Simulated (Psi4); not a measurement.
**Excited-state calculation, with input and output: C2H3B**

System: C2H3B (BH2(CCH)), SMILES [H]B([H])C#C.
Method: TDDFT (PBE)/aug-cc-pVDZ, RKS (Psi4 1.11).

The geometry comes from this level: GFN2-xTB.

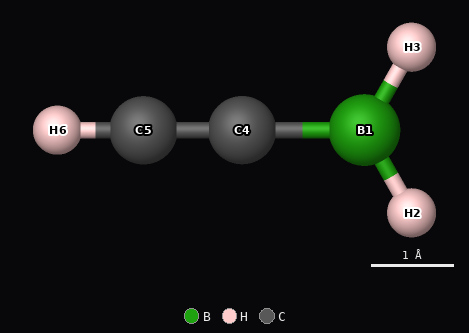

Figure 1. The structure (ball-and-stick view, seen on its broad side; atoms are numbered from 1 in the order of the input). Bond lengths as drawn: B–C 1.50 Å, B–H 1.17 Å, C–C 1.21 Å and C–H 1.05 Å.

Summary:

```csv
quantity,value
outcome,converged
total energy,−102.627111 hartree
basis functions,96
HOMO,−6.87 eV
LUMO,−3.38 eV
dipole moment,1.00 D
lowest excitation,3.58 eV
hardware,"1 thread of AMD EPYC (Zen 3), 24 GiB of memory available, shared host"
wall time,69 s
peak memory,1.2 GiB
```

The input (c2h3b.py):
```python
import psi4

psi4.set_memory(1600000000)
psi4.set_num_threads(1)
psi4.core.set_output_file('output.dat', False)

mol = psi4.geometry("""
B      0.568000     0.981560     0.005360
H      1.733690     0.971960     0.100340
H     -0.021130     1.988210    -0.085920
C     -0.181700    -0.313780    -0.000530
C     -0.784880    -1.359230    -0.006870
H     -1.313990    -2.268710    -0.012390
symmetry c1
""")

psi4.set_options({
    'basis': 'aug-cc-pVDZ',
    'puream': True,
    'scf_type': 'df',
    'dft_radial_points': 99,
    'dft_spherical_points': 590,
    'df_basis_scf': 'def2-universal-jkfit',
    'save_jk': True,
})

from psi4.driver.procrouting.response.scf_response import tdscf_excitations
E, wfn = psi4.energy("pbe", return_wfn=True)
states = tdscf_excitations(wfn, states=4, tda=False)
for k, s in enumerate(states, 1):
    print(f"root {k}: {s['EXCITATION ENERGY'] * 27.211386:.4f} eV  f = {s['OSCILLATOR STRENGTH (LEN)']:.4f}  {s['SYMMETRY']}")
print(f'total energy {E:.8f} hartree = {E * 27.211386:.5f} eV')
```

Launch command:
```bash
python c2h3b.py
```

What the program printed:
```
=> Loading Basis Set <=

    Name: AUG-CC-PVDZ
    Role: ORBITAL
    Keyword: BASIS

         ---------------------------------------------------------
                                   SCF
                              RKS Reference
                        1 Threads,   1525 MiB Core
         ---------------------------------------------------------

  ==> Geometry <==

    Molecular point group: c1
    Full point group: C1

    Geometry (in Angstrom), charge = 0, multiplicity = 1:

       Center              X                  Y                   Z               Mass
    ------------   -----------------  -----------------  -----------------  -----------------
         B            0.697992750282     1.206969644815     0.006089482255    11.009305360000
         H            1.863682750282     1.197369644815     0.101069482255     1.007825032230
         H            0.108862750282     2.213619644815    -0.085190517745     1.007825032230
         C           -0.051707249718    -0.088370355185     0.000199482255    12.000000000000
         C           -0.654887249718    -1.133820355185    -0.006140517745    12.000000000000
         H           -1.183997249718    -2.043300355185    -0.011660517745     1.007825032230

  Running in c1 symmetry.

  Rotational constants: A =      8.06712  B =      0.30349  C =      0.29249 [cm^-1]
  Rotational constants: A = 241846.17359  B =   9098.39083  C =   8768.51735 [MHz]
  Nuclear repulsion =   47.010411207859988

  Charge       = 0
  Multiplicity = 1
  Electrons    = 20
  Nalpha       = 10
  Nbeta        = 10

  ==> Algorithm <==

  SCF Algorithm Type is DF.
  DIIS enabled.
  MOM disabled.
  Fractional occupation disabled.
  Guess Type is SAD.
  Energy threshold   = 1.00e-06
  Density threshold  = 1.00e-06
  Integral threshold = 1.00e-12

  ==> Primary Basis <==

  Basis Set: AUG-CC-PVDZ
    Blend: AUG-CC-PVDZ
    Number of shells: 42
    Number of basis functions: 96
    Number of Cartesian functions: 102
    Spherical Harmonics?: true
    Max angular momentum: 2

  ==> DFT Potential <==

   => LibXC <=

    Version 7.1.2

   => Composite Functional: PBE <=

    PBE GGA Exchange-Correlation Functional

    Deriv               =              1
    GGA                 =           TRUE
    Meta                =          FALSE

    Exchange Hybrid     =          FALSE
    MP2 Hybrid          =          FALSE

   => Exchange Functionals <=

    1.0000     XC_GGA_X_PBE

   => Correlation Functionals <=

    1.0000     XC_GGA_C_PBE

   => LibXC Density Thresholds  <==

    XC_GGA_C_PBE:  1.00E-12
    XC_GGA_X_PBE:  1.00E-15

   => Molecular Quadrature <=

    Radial Scheme          =       TREUTLER
    Pruning Scheme         =           NONE
    Nuclear Scheme         =       TREUTLER

    Blocking Scheme        =         OCTREE
    BS radius alpha        =              1
    Pruning alpha          =              1
    Radial Points          =             99
    Spherical Points       =            590
    Total Points           =         338836
    Total Blocks           =           2454
    Max Points             =            256
    Max Functions          =             96
    Weights Tolerance      =       1.00E-15

   => Loading Basis Set <=

    Name: DEF2-UNIVERSAL-JKFIT
    Role: JKFIT
    Keyword: DF_BASIS_SCF

  ==> Integral Setup <==

  DFHelper Memory: AOs need 0.022 GiB; user supplied 0.221 GiB.
  SCF_SUBTYPE=INCORE selected. In-core MEM_DF algorithm will be used.
  Using in-core AOs.

  ==> MemDFJK: Density-Fitted J/K Matrices <==

    J tasked:                   Yes
    K tasked:                    No
    wK tasked:                   No
    Memory [MiB]:               225
    Algorithm:                 Core
    Schwarz Cutoff:           1E-12
    Mask sparsity (%):       0.0000
    Fitting Condition:        1E-10

   => Auxiliary Basis Set <=

  Basis Set: DEF2-UNIVERSAL-JKFIT
    Blend: DEF2-UNIVERSAL-JKFIT
    Number of shells: 93
    Number of basis functions: 279
    Number of Cartesian functions: 327
    Spherical Harmonics?: true
    Max angular momentum: 4

  Cached 100.0% of DFT collocation blocks in 0.897 [GiB].

  Minimum eigenvalue in the overlap matrix is 1.7312787344E-05.
  Reciprocal condition number of the overlap matrix is 2.0835853708E-06.
    Using symmetric orthogonalization.

  ==> Pre-Iterations <==

  SCF Guess: Superposition of Atomic Densities via on-the-fly atomic UHF (no occupation information).

   -------------------------
    Irrep   Nso     Nmo
   -------------------------
     A         96      96
   -------------------------
    Total      96      96
   -------------------------

  ==> Iterations <==

                           Total Energy        Delta E     RMS |[F,P]|

   @DF-RKS iter SAD:  -101.84325989168798   -1.01843e+02   0.00000e+00
   @DF-RKS iter   1:  -102.30277975718538   -4.59520e-01   7.18610e-03 ADIIS/DIIS
   @DF-RKS iter   2:  -101.85059610458917    4.52184e-01   1.09535e-02 ADIIS/DIIS
   @DF-RKS iter   3:  -102.57724392127166   -7.26648e-01   3.05683e-03 ADIIS/DIIS
   @DF-RKS iter   4:  -102.59756681407100   -2.03229e-02   2.39397e-03 ADIIS/DIIS
   @DF-RKS iter   5:  -102.62594363450910   -2.83768e-02   4.14275e-04 ADIIS/DIIS
   @DF-RKS iter   6:  -102.62703432300580   -1.09069e-03   1.08085e-04 ADIIS/DIIS
   @DF-RKS iter   7:  -102.62711104228811   -7.67193e-05   6.77024e-06 DIIS
   @DF-RKS iter   8:  -102.62711129943577   -2.57148e-07   1.18612e-06 DIIS
   @DF-RKS iter   9:  -102.62711130882798   -9.39221e-09   1.51480e-07 DIIS
  Energy and wave function converged.

  ==> Post-Iterations <==

   Electrons on quadrature grid:
      Ntotal   =   20.0000005596 ; deviation = 5.596e-07

    Orbital Energies [Eh]
    ---------------------

    Doubly Occupied:

       1A     -9.921176     2A     -9.900584     3A     -6.528347
       4A     -0.698141     5A     -0.532479     6A     -0.472325
       7A     -0.356042     8A     -0.335723     9A     -0.286844
      10A     -0.252651

    Virtual:

      11A     -0.124044    12A     -0.013317    13A     -0.005894
      14A      0.011849    15A      0.012852    16A      0.025380
      17A      0.029048    18A      0.058941    19A      0.060735
      20A      0.061432    21A      0.079615    22A      0.080319
      23A      0.105404    24A      0.112240    25A      0.119905
      26A      0.125569    27A      0.125855    28A      0.145931
      29A      0.152978    30A      0.176019    31A      0.196828
      32A      0.229125    33A      0.254410    34A      0.262364
      35A      0.262791    36A      0.300371    37A      0.309992
      38A      0.319057    39A      0.330551    40A      0.345397
      41A      0.347758    42A      0.358283    43A      0.381065
      44A      0.387463    45A      0.418595    46A      0.429223
      47A      0.430813    48A      0.440077    49A      0.455779
      50A      0.468148    51A      0.503870    52A      0.544403
      53A      0.571206    54A      0.584935    55A      0.597138
      56A      0.635302    57A      0.639475    58A      0.677427
      59A      0.718077    60A      0.726320    61A      0.789710
      62A      0.884442    63A      0.898622    64A      0.916614
      65A      0.922406    66A      0.977680    67A      1.030263
      68A      1.037333    69A      1.103039    70A      1.133905
      71A      1.137966    72A      1.235344    73A      1.300736
      74A      1.325777    75A      1.367281    76A      1.367646
      77A      1.415840    78A      1.464973    79A      1.479660
      80A      1.584145    81A      1.591916    82A      1.614443
      83A      1.638604    84A      1.693288    85A      1.750638
      86A      1.850562    87A      1.957534    88A      2.112805
      89A      2.278039    90A      2.293171    91A      2.316136
      92A      2.325673    93A      2.414742    94A      2.692019
      95A      2.975582    96A      3.557721

    Final Occupation by Irrep:
              A
    DOCC [    10 ]
    NA   [    10 ]
    NB   [    10 ]

  @DF-RKS Final Energy:  -102.62711130882798

   => Energetics <=

    Nuclear Repulsion Energy =             47.0104112078599883
    One-Electron Energy =                -229.3883583329782709
    Two-Electron Energy =                  95.5436386482734861
    DFT Exchange-Correlation Energy =     -15.7928028319831775
    Empirical Dispersion Energy =           0.0000000000000000
    VV10 Nonlocal Energy =                  0.0000000000000000
    Total Energy =                       -102.6271113088279776

Computation Completed

Properties will be evaluated at   0.000000,   0.000000,   0.000000 [a0]

Properties computed using the SCF density matrix

 Multipole Moments:

 ------------------------------------------------------------------------------------
     Multipole            Electronic (a.u.)      Nuclear  (a.u.)        Total (a.u.)
 ------------------------------------------------------------------------------------

 L = 1.  Multiply by 2.5417464519 to convert [e a0] to [Debye]
 Dipole X            :         -0.2718565            0.0735954           -0.1982611
 Dipole Y            :         -0.4719604            0.1311336           -0.3408268
 Dipole Z            :         -0.0002062           -0.0018526           -0.0020588
 Magnitude           :                                                    0.3943027

 ------------------------------------------------------------------------------------

	total time  =         12 seconds =       0.20 minutes

******************************************************************************************
**********                               WARNING                                **********
**********       The names of excited state variables changed between 1.5       **********
**********     and 1.6. For a quick solution, remove the symmetry specifier     **********
**********   from the variable name. For full details, see 'Notes on Psivars'   **********
**********                        in the documentation.                         **********
******************************************************************************************

         ---------------------------------------------------------
                         TDSCF excitation energies
         ---------------------------------------------------------

  ==> Options <==

     Residual threshold  : 1.0000e-04
     Initial guess       : denominators
     Reference           : RHF
     Solver type         : RPA (Hamiltonian)

  ==> Requested Excitations <==

      4 singlet states with A symmetry

  ==> Seeking the lowest 4 singlet states with A symmetry

                        Generalized Hamiltonian Solver

  ==> Options <==

    Max number of iterations        = 60
    Eigenvector tolerance           = 1.0000e-04
    Max number of expansion vectors = 800

  => Iterations <=
                              Max[D[value]]     Max[|R|]   # vectors
  HamiltonianSolver iter   1:   2.44522e-01  1.70915e-01     16
  HamiltonianSolver iter   2:   1.15779e-02  4.69180e-02     20
  HamiltonianSolver iter   3:   6.05755e-04  1.85049e-02     28
  HamiltonianSolver iter   4:   6.66569e-05  6.86394e-03     36
  HamiltonianSolver iter   5:   5.99641e-06  2.81603e-03     44
  HamiltonianSolver iter   6:   1.13299e-06  1.07944e-03     50
  HamiltonianSolver iter   7:   1.48362e-07  4.35556e-04     56
  HamiltonianSolver iter   8:   1.59673e-08  2.18840e-04     60
  HamiltonianSolver iter   9:   2.89196e-09  9.38189e-05     62      Converged

******************************************************************************************
**********                               WARNING                                **********
**********  Length-gauge rotatory strengths are **NOT** gauge-origin invariant  **********
******************************************************************************************

                                    Excitation Energy         Total Energy        Oscillator Strength             Rotatory Strength
     #   Sym: GS->ES (Trans)        au              eV              au          au (length)    au (velocity)    au (length)    au (velocity)
    ---- -------------------- --------------- --------------- --------------- --------------- --------------- --------------- ---------------
     1        A->A (1 A)       0.13159         3.58068        -102.49552       0.0000          0.0000          0.0000          0.0000
     2        A->A (1 A)       0.19652         5.34750        -102.43059       0.0933          0.0916         -0.0000         -0.0000
     3        A->A (1 A)       0.21693         5.90290        -102.41018       0.0000          0.0000         -0.0000         -0.0000
     4        A->A (1 A)       0.24114         6.56179        -102.38597       0.0104          0.0110          0.0000         -0.0000

Contributing excitations and de-excitations
Only contributions with abs(coeff) > 1.00e-01 will be printed:

Excited State    1 (1 A):   0.13159 au   346.26 nm f = 0.0000
  Sums of squares: Xssq =  1.000236e+00; Yssq =  2.360145e-04; Xssq - Yssq =  1.000000e+00
     10a  ->  11a    -0.999885 (99.977%)

Excited State    2 (1 A):   0.19652 au   231.85 nm f = 0.0933
  Sums of squares: Xssq =  1.011915e+00; Yssq =  1.191544e-02; Xssq - Yssq =  1.000000e+00
      9a  ->  11a     0.934449 (87.320%)
     10a  ->  12a     0.335024 (11.224%)

Excited State    3 (1 A):   0.21693 au   210.04 nm f = 0.0000
  Sums of squares: Xssq =  1.000426e+00; Yssq =  4.263592e-04; Xssq - Yssq =  1.000000e+00
      8a  ->  11a     0.998275 (99.655%)

Excited State    4 (1 A):   0.24114 au   188.95 nm f = 0.0104
  Sums of squares: Xssq =  1.001077e+00; Yssq =  1.077117e-03; Xssq - Yssq =  1.000000e+00
      7a  ->  11a     0.998102 (99.621%)

******************************************************************************************
**********                               WARNING                                **********
**********       The names of excited state variables changed between 1.5       **********
**********     and 1.6. For a quick solution, remove the symmetry specifier     **********
**********   from the variable name. For full details, see 'Notes on Psivars'   **********
**********                        in the documentation.                         **********
******************************************************************************************
```

Standard output:
```
root 1: 3.5807 eV  f = 0.0000  A
root 2: 5.3475 eV  f = 0.0933  A
root 3: 5.9029 eV  f = 0.0000  A
root 4: 6.5618 eV  f = 0.0104  A
total energy -102.62711131 hartree = -2792.62594 eV
```

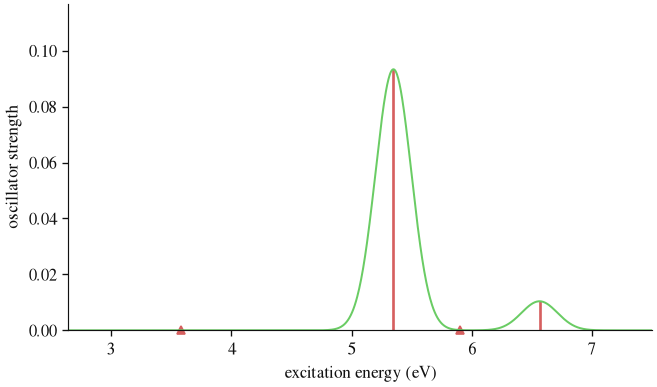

Figure 2. Computed excitations as sticks (degenerate states added up, dark ones marked on the axis), with a Gaussian envelope of 0.35 eV full width at half maximum, scaled to the tallest. Of the 4 states the lowest lies at 3.58 eV (f = 0.000); the strongest line is at 5.35 eV, or 232 nm (f = 0.093).

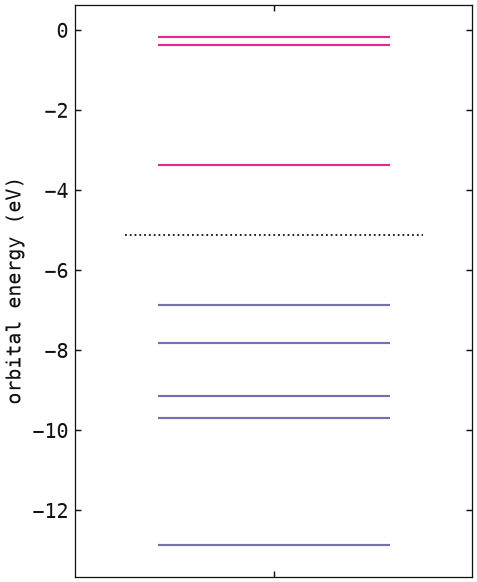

Figure 3. Orbital energies near the frontier; the dotted line parts filled from empty levels, and levels within 0.02 eV of each other stand side by side. Highest filled −6.88 eV, lowest empty −3.38 eV, 3.50 eV apart.
